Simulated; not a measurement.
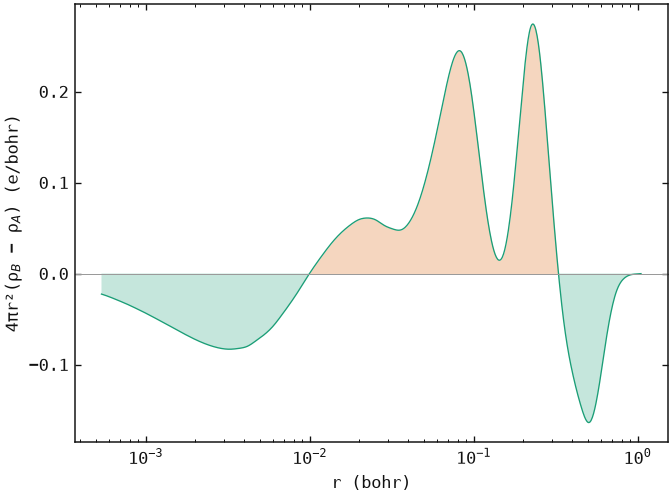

The Np⁴¹⁺ ion in [Kr] 4d10 4f6 (high spin) was computed by two methods: HCTH/407; RPBE. Both runs are scalar-relativistic, spin-polarised and spherical. Computed with the in-house radial solver.

The plot shows the radial density of run B less that of run A; on the logarithmic r axis, areas aren't charges.

A is RPBE and B is HCTH/407.

Q: How do the two densities differ?

Answer: B holds 0.043 electrons more than A where the difference is positive (most at r = 0.23 bohr) and as many fewer where it is negative (most at r = 0.50 bohr), out of 52 electrons.

Time and hardware: of two timed runs behind this, the shorter took 0.19 s of wall time and the longer 0.2 s, on one thread (processor not recorded).
